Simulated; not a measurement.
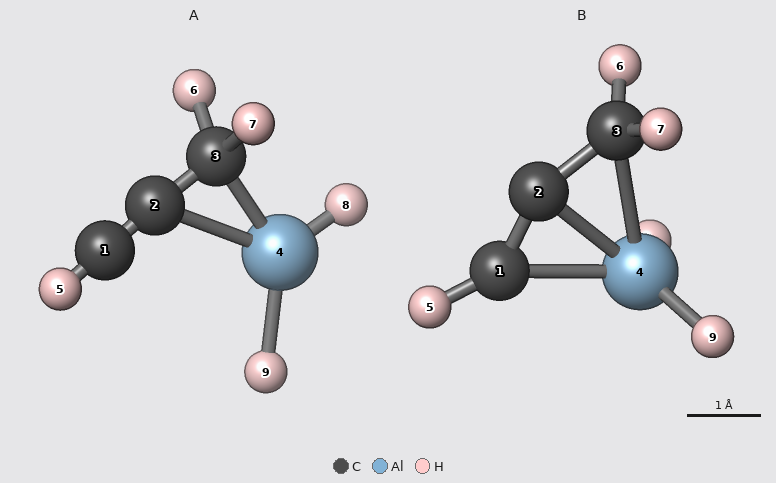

Two geometries of C3H5Al, drawn at one scale. One is the start of a relaxation, the other its converged end. A ball-and-stick model, seen at a tilt.

Theory: RKS PBE-D4/def2-SVP. Set-up: force threshold 0.03 eV/Å; at most 250 steps.

Q: Which one is relaxed?

A: Structure B is the relaxed one. The largest move after the best rigid fit is that of H8, 1.73 Å. Largest moves by element: H 1.73 Å, C 0.59 Å, Al 0.47 Å. Near-neighbour distances that change, for instance: C1–Al4 2.707 → 2.073 Å, C3–Al4 1.789 → 2.319 Å, C1–C3 2.056 → 2.575 Å, Al4–H8 1.191 → 1.594 Å. Among the angles between lasting bonds that change: C1–C2–Al4 118.9° → 70.3°, C2–C1–H5 179.0° → 137.6°, C3–Al4–H9 137.7° → 106.6°. After 27 geometry steps the energy has fallen by 1649.1 kJ/mol. Largest force component: 31 eV/Å at the start, 0.028 eV/Å at the end. Cost: 36 s on 2 threads of Arm Neoverse V1 (shared host).
